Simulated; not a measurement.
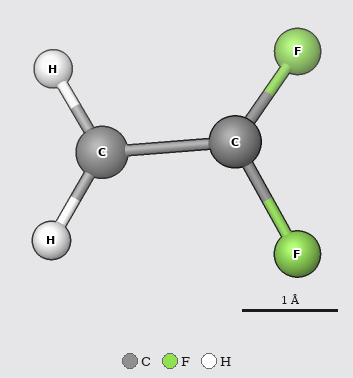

Figure 1. The input geometry (ball-and-stick view, seen at a tilt). Bond lengths as drawn: C–C 1.47 Å, C–F 1.36 Å and C–H 1.08 Å.

Geometry relaxation of C₂H₂F₂

- system: C₂H₂F₂
- method: wB97X-V/def2-SVP, RKS

**Output**
```
The last accepted step is kept in runs//last_step.txt (removed where the run ends without a failure and the disk answers)
Functional definition: wB97X-V
  name "wB97X-V"
  parameter omega = 0.3/bohr
  parameter cx = 0.167
  parameter cx1 = 0.603
  parameter cx2 = 1.194
  parameter css0 = 0.556
  parameter css1 = -0.257
  parameter cos0 = 1.219
  parameter cos1 = -1.850
  parameter b = 6.0
  parameter c = 0.01
  exchange = spin_sum(e_x_unif_sr(omega)*poly(b97_u_x, 1 - cx, cx1, cx2)) + cx*exact_x_sr(omega) + exact_x_lr(omega)
  correlation = spin_sum(e_c_pw_same_spin*poly(b97_u_same, css0, css1))
      + integral(e_c_pw_opposite_spin*poly(b97_u_opposite, cos0, cos1)) + vv10(b, c)
723 factors; integrals over basis functions are off by at most 2.6e-4 eV
194 factors; integrals over basis functions are off by at most 4.3e-7 eV
mean field evaluation 1: about -7525.4283 eV, gradient 4.1e1 eV
mean field evaluation 2: about -7524.2565 eV, gradient 5.0e1 eV
mean field evaluation 4: about -7529.1897 eV, gradient 1.8e0 eV
mean field evaluation 8: about -7529.2007 eV, gradient 8.2e-2 eV
mean field evaluation 16: about -7529.2007 eV, gradient 4.9e-5 eV
mean field -7529.20071411 eV, -276.6930227679 hartree, gradient 4.9e-5 eV, S^2 0.000000; 0 other end points of the search recorded, 0 dependent functions left out
the calculation of the forces begins
reference -7529.20071314 eV, -276.6930227325 hartree; 16, 16 occupied and 50, 50 virtual orbitals, 723 factors
relax step   1: F+E_penalty+E_count = -7529.20071411 eV  Δ(F+E_penalty+E_count) = +0.000e0 eV  max|allowed force component| = 7.744e0 eV/Å  Δτ_max = 0.0000 Å  (26 SCF iters, accepted)
these checks for a lower state are left out or cut short: starts, cluster_reference, orbital_swaps, neighbouring_geometries, increment
723 factors; integrals over basis functions are off by at most 3.0e-4 eV
194 factors; integrals over basis functions are off by at most 4.2e-7 eV
mean field -7530.55432165 eV, -276.7427669276 hartree, gradient 3.7e-5 eV, S^2 0.000000; 0 other end points of the search recorded, 0 dependent functions left out
the calculation of the forces begins
reference -7530.55432070 eV, -276.7427668928 hartree; 16, 16 occupied and 50, 50 virtual orbitals, 723 factors
relax step   2: F+E_penalty+E_count = -7530.55432165 eV  Δ(F+E_penalty+E_count) = -1.354e0 eV  max|allowed force component| = 3.809e0 eV/Å  Δτ_max = 0.1947 Å  (30 SCF iters, accepted)
these checks for a lower state are left out or cut short: starts, cluster_reference, orbital_swaps, neighbouring_geometries, increment
723 factors; integrals over basis functions are off by at most 3.9e-4 eV
194 factors; integrals over basis functions are off by at most 4.0e-7 eV
mean field -7530.89462353 eV, -276.7552727912 hartree, gradient 3.7e-5 eV, S^2 0.000000; 0 other end points of the search recorded, 0 dependent functions left out
the calculation of the forces begins
reference -7530.89462258 eV, -276.7552727561 hartree; 16, 16 occupied and 50, 50 virtual orbitals, 723 factors
relax step   3: F+E_penalty+E_count = -7530.89462353 eV  Δ(F+E_penalty+E_count) = -3.403e-1 eV  max|allowed force component| = 3.453e0 eV/Å  Δτ_max = 0.1668 Å  (30 SCF iters, accepted)
these checks for a lower state are left out or cut short: starts, cluster_reference, orbital_swaps, neighbouring_geometries, increment
723 factors; integrals over basis functions are off by at most 4.2e-4 eV
194 factors; integrals over basis functions are off by at most 4.2e-7 eV
mean field evaluation 32: about -7531.0999 eV, gradient 3.3e-2 eV
mean field -7531.09989580 eV, -276.7628164077 hartree, gradient 3.2e-5 eV, S^2 0.000000; 0 other end points of the search recorded, 0 dependent functions left out
the calculation of the forces begins
reference -7531.09989484 eV, -276.7628163726 hartree; 16, 16 occupied and 50, 50 virtual orbitals, 723 factors
relax step   4: F+E_penalty+E_count = -7531.09989580 eV  Δ(F+E_penalty+E_count) = -2.053e-1 eV  max|allowed force component| = 1.259e0 eV/Å  Δτ_max = 0.1146 Å  (32 SCF iters, accepted)
these checks for a lower state are left out or cut short: starts, cluster_reference, orbital_swaps, neighbouring_geometries, increment
723 factors; integrals over basis functions are off by at most 4.3e-4 eV
194 factors; integrals over basis functions are off by at most 4.3e-7 eV
mean field -7531.14595205 eV, -276.7645089438 hartree, gradient 8.9e-5 eV, S^2 0.000000; 0 other end points of the search recorded, 0 dependent functions left out
the calculation of the forces begins
reference -7531.14595110 eV, -276.7645089088 hartree; 16, 16 occupied and 50, 50 virtual orbitals, 723 factors
relax step   5: F+E_penalty+E_count = -7531.14595205 eV  Δ(F+E_penalty+E_count) = -4.606e-2 eV  max|allowed force component| = 2.896e-1 eV/Å  Δτ_max = 0.0513 Å  (24 SCF iters, accepted)
these checks for a lower state are left out or cut short: starts, cluster_reference, orbital_swaps, neighbouring_geometries, increment
723 factors; integrals over basis functions are off by at most 4.3e-4 eV
194 factors; integrals over basis functions are off by at most 4.3e-7 eV
mean field -7531.14802044 eV, -276.7645849555 hartree, gradient 3.3e-5 eV, S^2 0.000000; 0 other end points of the search recorded, 0 dependent functions left out
the calculation of the forces begins
reference -7531.14801948 eV, -276.7645849206 hartree; 16, 16 occupied and 50, 50 virtual orbitals, 723 factors
relax step   6: F+E_penalty+E_count = -7531.14802044 eV  Δ(F+E_penalty+E_count) = -2.068e-3 eV  max|allowed force component| = 3.624e-2 eV/Å  Δτ_max = 0.0075 Å  (25 SCF iters, accepted)
these checks for a lower state are left out or cut short: starts, cluster_reference, orbital_swaps, neighbouring_geometries, increment
723 factors; integrals over basis functions are off by at most 4.3e-4 eV
194 factors; integrals over basis functions are off by at most 4.3e-7 eV
mean field -7531.14817147 eV, -276.7645905059 hartree, gradient 6.6e-5 eV, S^2 0.000000; 0 other end points of the search recorded, 0 dependent functions left out
the calculation of the forces begins
reference -7531.14817052 eV, -276.7645904710 hartree; 16, 16 occupied and 50, 50 virtual orbitals, 723 factors
relax step   7: F+E_penalty+E_count = -7531.14817147 eV  Δ(F+E_penalty+E_count) = -1.510e-4 eV  max|allowed force component| = 1.933e-2 eV/Å  Δτ_max = 0.0021 Å  (20 SCF iters, accepted)
these checks for a lower state are left out or cut short: starts, cluster_reference, orbital_swaps, neighbouring_geometries, increment
723 factors; integrals over basis functions are off by at most 4.3e-4 eV
194 factors; integrals over basis functions are off by at most 4.3e-7 eV
mean field -7531.14820683 eV, -276.7645918055 hartree, gradient 2.4e-5 eV, S^2 0.000000; 0 other end points of the search recorded, 0 dependent functions left out
the calculation of the forces begins
reference -7531.14820588 eV, -276.7645917706 hartree; 16, 16 occupied and 50, 50 virtual orbitals, 723 factors
relax step   8: F+E_penalty+E_count = -7531.14820683 eV  Δ(F+E_penalty+E_count) = -3.536e-5 eV  max|allowed force component| = 8.971e-4 eV/Å  Δτ_max = 0.0020 Å  (19 SCF iters, accepted)
723 factors; integrals over basis functions are off by at most 4.3e-4 eV
194 factors; integrals over basis functions are off by at most 4.3e-7 eV
mean field evaluation 64: about -7531.1482 eV, gradient 7.0e-4 eV
```

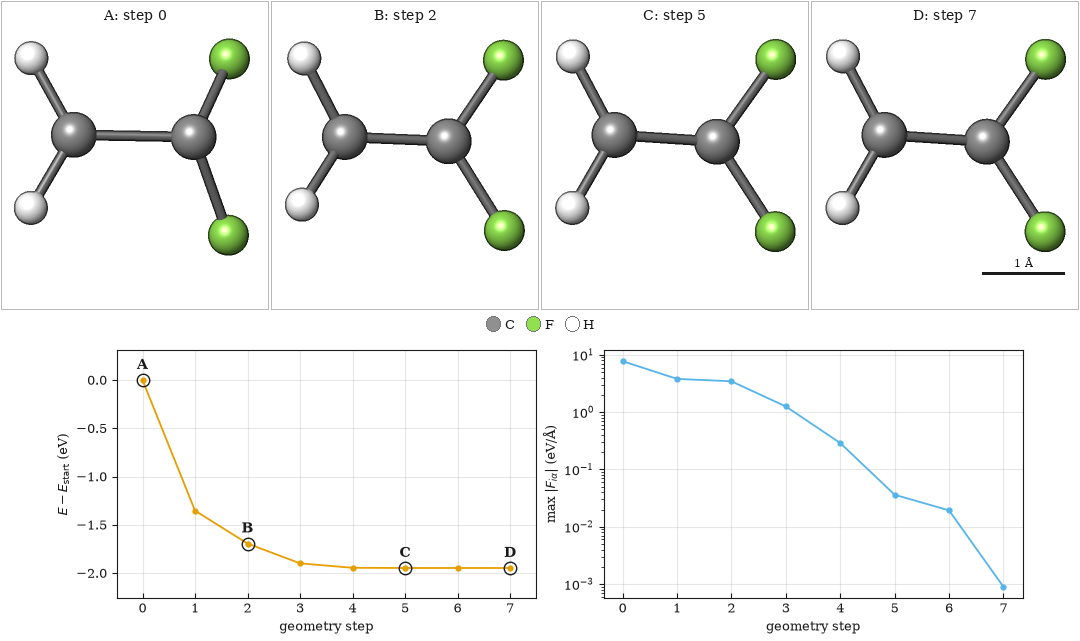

Figure 2. Frames of the relaxation (ball-and-stick view, seen at a tilt) above the curves, on which the letters mark them (the first geometry is step 0 here and step 1 in the log).

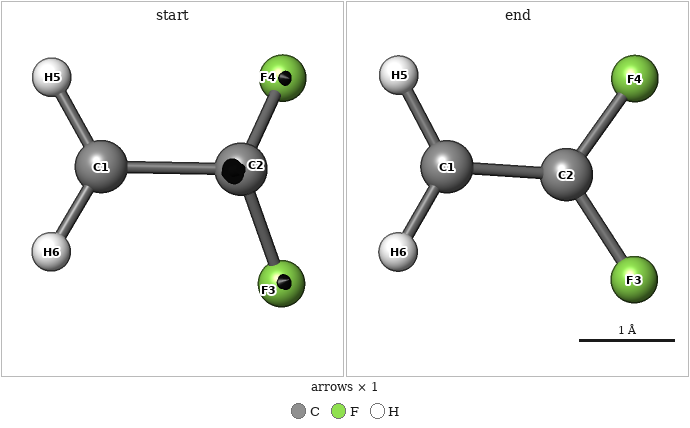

Figure 3. Before (left) and after (right) the relaxation, at one scale (ball-and-stick view, seen at a tilt). The black arrows give the displacements, at true length. Over 7 geometry steps the energy falls by 1.947 eV. The largest force component goes from 7.7 to 0.0009 eV/Å. The largest move after the best rigid fit is that of C2, 0.38 Å. By element the largest moves are C 0.38 Å, F 0.15 Å, H 0.08 Å. Distances before and after: C1–C2 1.473 → 1.324 Å, C2–F3 1.362 → 1.316 Å, C1–H5 1.081 → 1.090 Å. Among the angles that change: C1–C2–F3 110.7° → 125.0°, F3–C2–F4 107.7° → 109.9°. (Atoms are counted from 1 in the order of the input.)

```
mean field -7531.14820683 eV, -276.7645918055 hartree, gradient 2.4e-5 eV, S^2 0.000000; 1 other end points of the search recorded, 0 dependent functions left out
the calculation of the forces begins
reference -7531.14820588 eV, -276.7645917706 hartree; 16, 16 occupied and 50, 50 virtual orbitals, 723 factors
Total energy: -7531.14820588 eV, -276.7645917706 hartree
Atom 0 at    -0.474455     0.729345    -0.020622 Å, force    -0.000311     0.000897    -0.000391 eV/Å
Atom 1 at    -0.009300    -0.501547     0.129278 Å, force    -0.000409     0.000252    -0.000362 eV/Å
Atom 2 at     0.632519    -0.942699     1.190349 Å, force     0.000448    -0.000184     0.000738 eV/Å
Atom 3 at    -0.120496    -1.464737    -0.760867 Å, force     0.000116    -0.000661    -0.000283 eV/Å
Atom 4 at    -0.994534     0.999501    -0.939775 Å, force     0.000064     0.000081     0.000273 eV/Å
Atom 5 at    -0.332234     1.459038     0.776638 Å, force     0.000092    -0.000385     0.000025 eV/Å
Dipole moment:    -0.077157     0.204236    -0.024847 e Å
```

**Trajectory as extended XYZ (Å, eV, eV/Å), 8 frames, from step=1 to step=8**
```
6
Properties=species:S:1:pos:R:3:forces:R:3 step=1 energy=-7529.20071
C    -0.4680    0.7431   -0.0251    3.6987  -3.4103  -0.4786
C     0.3488   -0.4831   -0.0095   -7.7439   2.9351   2.1169
F     0.4999   -0.9444    1.2628    1.7757  -0.1529  -1.1289
F    -0.2458   -1.4664   -0.7389    2.0285   0.0691  -0.2531
H    -1.0574    0.9780   -0.8997   -0.0048   0.1852  -0.5356
H    -0.3760    1.4517    0.7854    0.2457   0.3739   0.2793
6
Properties=species:S:1:pos:R:3:forces:R:3 step=2 energy=-7530.55432
C    -0.4664    0.7576   -0.0301    1.9474  -2.5643  -0.0552
C     0.1657   -0.4717    0.0557   -3.8085   0.0765   1.4390
F     0.5822   -0.9722    1.2634    0.2272   0.7603  -2.2622
F    -0.1829   -1.5047   -0.7745    1.3912   1.5699   1.0164
H    -1.0405    0.9978   -0.9227    0.1152   0.0697  -0.1780
H    -0.3566    1.4720    0.7832    0.1274   0.0879   0.0400
6
Properties=species:S:1:pos:R:3:forces:R:3 step=3 energy=-7530.89462
C    -0.5718    0.6472    0.0372    0.1052   3.4535  -1.0513
C     0.0185   -0.5077    0.1187   -0.7862  -0.3534   0.5286
F     0.6511   -0.9174    1.1681    0.8756  -0.6743   0.8752
F    -0.1452   -1.4504   -0.7461    0.3369  -1.1985  -0.9694
H    -0.9139    1.0415   -0.9366   -0.3759  -0.6728   0.3357
H    -0.3372    1.4656    0.7337   -0.1556  -0.5545   0.2813
6
Properties=species:S:1:pos:R:3:forces:R:3 step=4 energy=-7531.09990
C    -0.4973    0.7240   -0.0039    0.1626  -0.7080  -0.2175
C    -0.0419   -0.5292    0.1553    0.1910   1.2586  -0.6128
F     0.6506   -0.9437    1.1977   -0.3049  -0.2012  -0.1912
F    -0.1048   -1.4570   -0.7876   -0.0892   0.0507   0.5775
H    -0.9904    1.0036   -0.9529    0.1623  -0.1887   0.4783
H    -0.3147    1.4812    0.7665   -0.1219  -0.2115  -0.0343
6
Properties=species:S:1:pos:R:3:forces:R:3 step=5 energy=-7531.14595
C    -0.4753    0.7313   -0.0205   -0.0367   0.1056  -0.0117
C    -0.0103   -0.4983    0.1294    0.1032  -0.2896   0.0255
F     0.6331   -0.9518    1.1850   -0.0113   0.1545   0.0816
F    -0.1161   -1.4692   -0.7543   -0.0816   0.1006  -0.1066
H    -0.9958    1.0027   -0.9408    0.0259  -0.0250   0.0411
H    -0.3342    1.4641    0.7762    0.0006  -0.0462  -0.0299
6
Properties=species:S:1:pos:R:3:forces:R:3 step=6 energy=-7531.14802
C    -0.4743    0.7294   -0.0205    0.0023  -0.0079   0.0001
C    -0.0088   -0.5024    0.1295   -0.0163   0.0362  -0.0065
F     0.6330   -0.9457    1.1894    0.0048   0.0240   0.0251
F    -0.1194   -1.4664   -0.7595   -0.0149   0.0081  -0.0274
H    -0.9952    1.0019   -0.9394    0.0170  -0.0255   0.0180
H    -0.3338    1.4620    0.7755    0.0071  -0.0349  -0.0093
6
Properties=species:S:1:pos:R:3:forces:R:3 step=7 energy=-7531.14817
C    -0.4742    0.7289   -0.0204   -0.0078   0.0193  -0.0029
C    -0.0091   -0.5020    0.1294    0.0009  -0.0014   0.0013
F     0.6328   -0.9438    1.1902    0.0005   0.0058   0.0048
F    -0.1202   -1.4652   -0.7606   -0.0031   0.0004  -0.0064
H    -0.9946    1.0007   -0.9390    0.0021  -0.0125  -0.0043
H    -0.3332    1.4604    0.7755    0.0074  -0.0118   0.0075
6
Properties=species:S:1:pos:R:3:forces:R:3 step=8 energy=-7531.14821
C    -0.4745    0.7293   -0.0206   -0.0003   0.0009  -0.0004
C    -0.0093   -0.5015    0.1293   -0.0004   0.0003  -0.0004
F     0.6325   -0.9427    1.1903    0.0004  -0.0002   0.0007
F    -0.1205   -1.4647   -0.7609    0.0001  -0.0007  -0.0003
H    -0.9945    0.9995   -0.9398    0.0001   0.0001   0.0003
H    -0.3322    1.4590    0.7766    0.0001  -0.0004   0.0000
```

This output came from the following input.

**Input file**
```yaml
crystal:
  periodic: [false, false, false]
  atoms:
    - {symbol: C, position_ang: [-0.468000, 0.743100, -0.025100]}
    - {symbol: C, position_ang: [0.348800, -0.483100, -0.009500]}
    - {symbol: F, position_ang: [0.499900, -0.944400, 1.262800]}
    - {symbol: F, position_ang: [-0.245800, -1.466400, -0.738900]}
    - {symbol: H, position_ang: [-1.057400, 0.978000, -0.899700]}
    - {symbol: H, position_ang: [-0.376000, 1.451700, 0.785400]}
basis:
  gaussian: {orbitals: def2-SVP}
hamiltonian: {xc: {name: wB97X-V}}
relax: {}
```

Launched with:
```bash
dft run input.yaml --threads 1 --pin off --max-ram 3480MiB --events-out events.jsonl --progress --plain --runs-dir runs
```

**Key numbers**

- outcome: converged
- total energy: −276.764592 hartree
- basis functions: 66
- largest force: 0.001 eV/Å
- SCF solution under orbital rotations: stable
- dipole moment: 1.06 D
- hardware: 1 thread of Arm Neoverse V2, 24 GiB of memory available, shared host
- wall time: 36 s
- peak memory: 0.16 GiB
